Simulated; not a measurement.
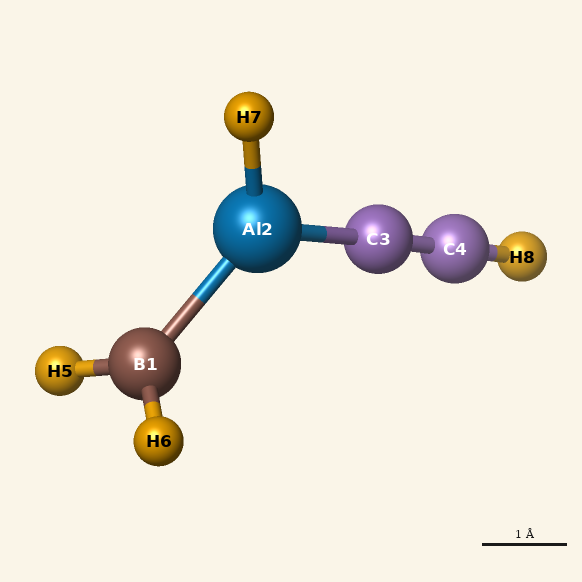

Atoms carry their numbers in the input. The computed structure is the end point of a PBE-D4/def2-SVP optimisation. No frequency run is at hand to confirm it as a minimum.

List the bonds and their lengths.

| bond | length (Å) |
| --- | --- |
| B1–Al2 | 2.119 |
| B1–H5 | 1.221 |
| B1–H6 | 1.221 |
| Al2–C3 | 1.925 |
| Al2–H7 | 1.604 |
| C3–C4 | 1.235 |
| C4–H8 | 1.084 |

Run time: the calculation behind this (8 atoms in its input) took 15 s of wall time on 2 threads of Arm Neoverse V2. The host was shared with other jobs. The program was a development build.
